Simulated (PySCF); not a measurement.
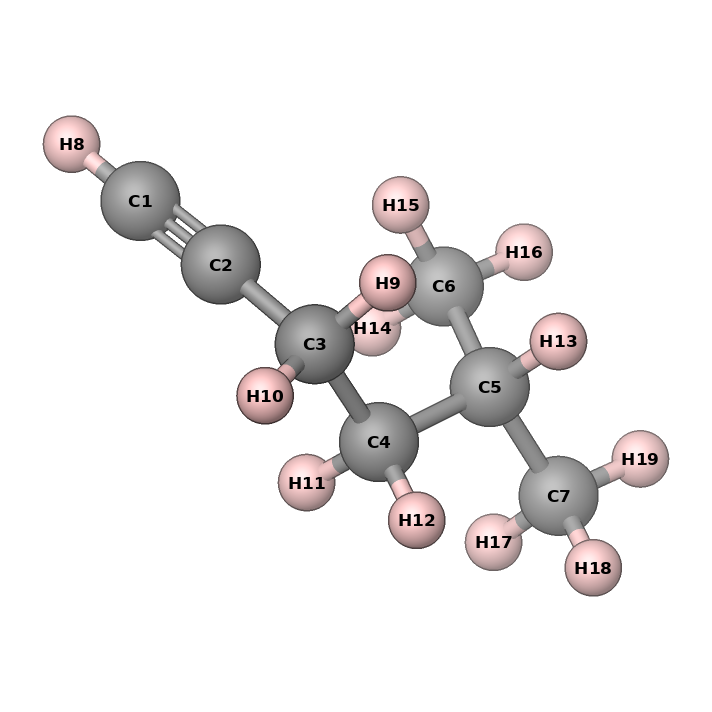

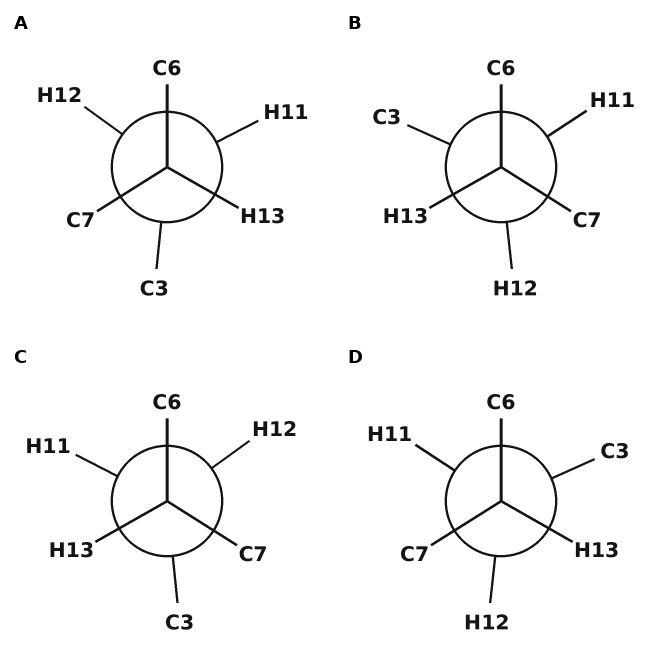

Depth is shown by fading: the farther an atom, the more it takes the colour of the background. Bonds that would overlap in a projection are set slightly apart. Geometry: an end point of a reaction path computed with GFN2-xTB.

> Which Newman projection shows the view along C5–C4, with C5 in front?

B. The torsion angle C6–C5–C4–C3 is −66°, synclinal (gauche).

Cost: the PBE0/pcSseg-1 NMR shielding run behind this (19 atoms in its input) took 46 s (wall time) on one thread of Arm Neoverse N1, with a peak memory of 0.84 GiB. The host was shared with other jobs.
